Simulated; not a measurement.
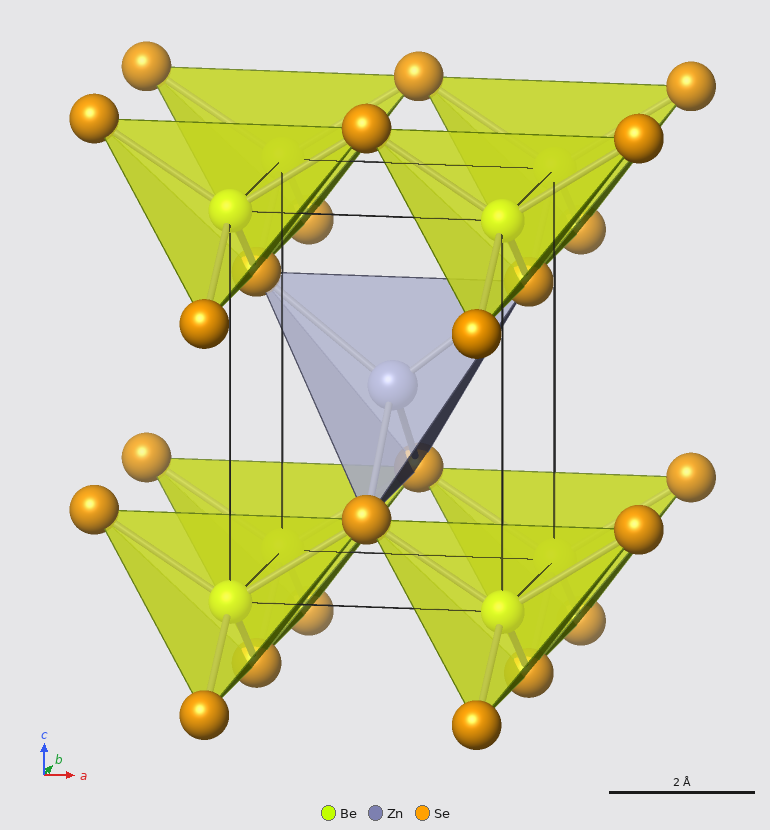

A polyhedral rendering, viewed slightly off an axis. The conventional unit cell is drawn as a box. A few atoms beyond the faces are included.

BeZnSe2, space group P-4m2 (No. 115), a = 3.837 Å, b = 3.837 Å, c = 5.516 Å, α = 90.00°, β = 90.00°, γ = 90.00°. Starting structure: a structure type filled with these elements by a generator (whether the compound takes this form wasn't checked). Earlier steps of the study may have refined or changed the cell and positions. It was the input of a calculation with the program.

This one geometry was computed with an electronic-structure code (DFT, plane waves, PAW) at three levels of theory: r2SCAN, PBEsol and PBE.

Which level gives the highest pressure at this volume, and what does that say about its equilibrium volume?

Answer. Highest: PBE (0.0 GPa), which points to the largest equilibrium volume. Lowest, with the smallest volume: PBEsol (-2.7 GPa). Levels within 0.5 GPa of each other can't be told apart.

How does the band gap change with the level of theory?

Answer. PBEsol: a gap of 2.15 eV, direct; PBE: a gap of 2.27 eV, direct; r2SCAN: a gap of 2.88 eV, direct.

Collect the results in a table.

Answer.
| level | cutoff (eV) | k-mesh of the run's cell | gap (eV) | pressure (GPa) |
| --- | --- | --- | --- | --- |
| r2SCAN | 500 | 8×8×6 | 2.88 | -1.6 |
| PBEsol | 420 | 8×8×6 | 2.15 | -2.7 |
| PBE | 420 | 8×8×6 | 2.27 | 0.0 |

Gaps are taken on the k-mesh, the band path or extra points of each run.

Wall time of the runs with 4 atoms in the input: PBEsol single point, 2 min; PBE single point, 2.1 min; r2SCAN single point, 4.1 min. They ran on one thread of AMD EPYC 7R43 (Zen 3). Launch command: `dft run input.yaml --threads 1 --pin off --max-ram 2560MiB --backend cpu --events-out ev --progress --plain --runs-dir out`. This isn't a like-for-like benchmark. The hosts were shared with other jobs. The program was a development build.
